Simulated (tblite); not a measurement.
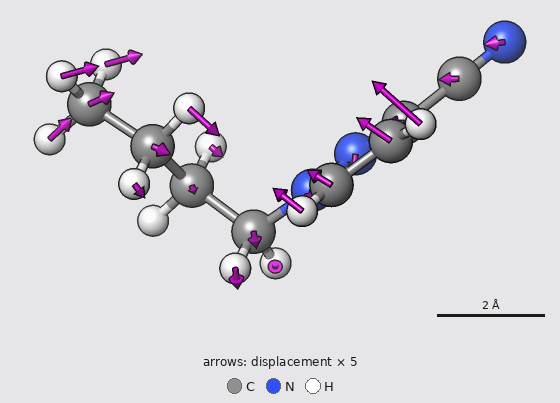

A relaxation of C8H11N3. The starting structure is drawn; purple arrows show the displacements, magnified 5 times. The two geometries are superimposed by the best rigid fit.

A ball-and-stick model, seen at a tilt.

Computed with tblite, GFN2-xTB geometry optimisation, gas phase. 

Describe the change and its energy.

The largest move after the best rigid fit is that of an H atom, 0.25 Å. By element the largest moves are H 0.25 Å, C 0.16 Å, N 0.09 Å. Some distances before and after: N–N 1.348 → 1.318 Å, C–C 1.427 → 1.405 Å, C–N 1.458 → 1.438 Å, C–N 1.350 → 1.331 Å. Among the angles between lasting bonds that change: N–N–C 103.7° → 106.2°, C–C–N 120.6° → 122.7°. Over 71 geometry steps the energy falls by 0.124 eV.
